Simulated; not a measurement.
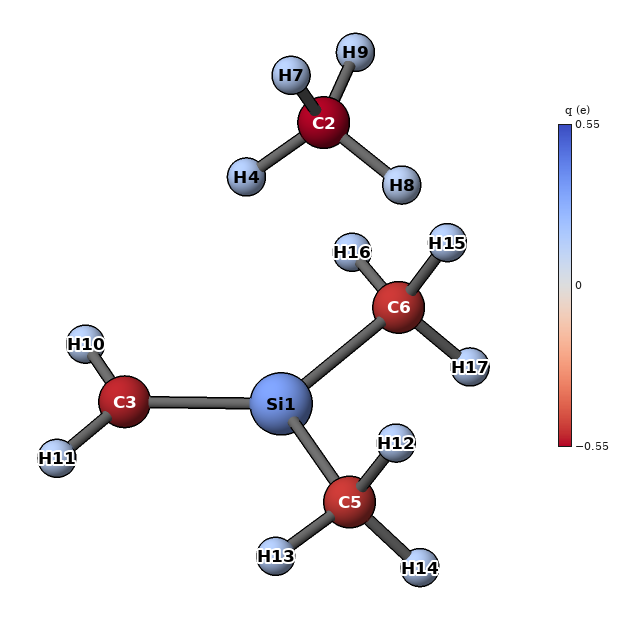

Atoms are coloured by their Mulliken charges. Computed geometry: PBE0-D4/def2-TZVP optimisation. Method: RKS PBE0-D4/def2-TZVP.

List the Mulliken charges.

```csv
atom,value (e)
Si1,0.32
C2,−0.55
C3,−0.51
H4,0.15
C5,−0.48
C6,−0.49
H7,0.14
H8,0.12
H9,0.13
H10,0.14
H11,0.14
H12,0.14
H13,0.15
H14,0.14
H15,0.15
H16,0.15
H17,0.15
```

Mulliken values depend strongly on the basis set and can even reverse the polarity of a bond.

The PBE0-D4/def2-TZVP vibrational analysis behind this (17 atoms in its input) took 96 s (wall time) on 8 threads of Intel Xeon 6975P-C. The host was shared with other jobs. The program was a development build.
